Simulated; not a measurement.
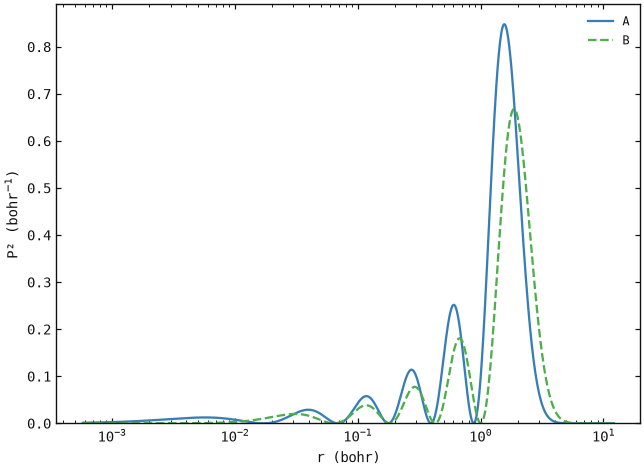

The Fr²⁺ ion in the configuration [Xe] 4f14 5d10 6s2 6p4 7s1 (both spins equally filled). The calculation used the in-house radial solver at this level: scalar-relativistic Kohn-Sham, PBEsol, spin-polarised, spherical densities, finite nucleus.

```
Z 87
configuration [Hg] 7s0.5 7s0.5 6p2 6p2
relativity scalar-relativistic
functional pbe_sol,pbe_sol
spin polarised
nucleus finite rms 5.6951 fm
c 137.035999084
```

The plot shows the radial probability densities P² of 6s and 6p.

Which curve belongs to which orbital?

Answer. A is 6s; B is 6p. 6s: outer maximum at 1.56 bohr, ⟨r⟩ = 1.71 bohr, 5 nodes, eigenvalue −47.5 eV; 6p: outer maximum at 1.87 bohr, ⟨r⟩ = 2.10 bohr, 4 nodes, eigenvalue −29.9 eV.

Run time: the run behind this took 0.33 s of wall time on one thread (processor not recorded).
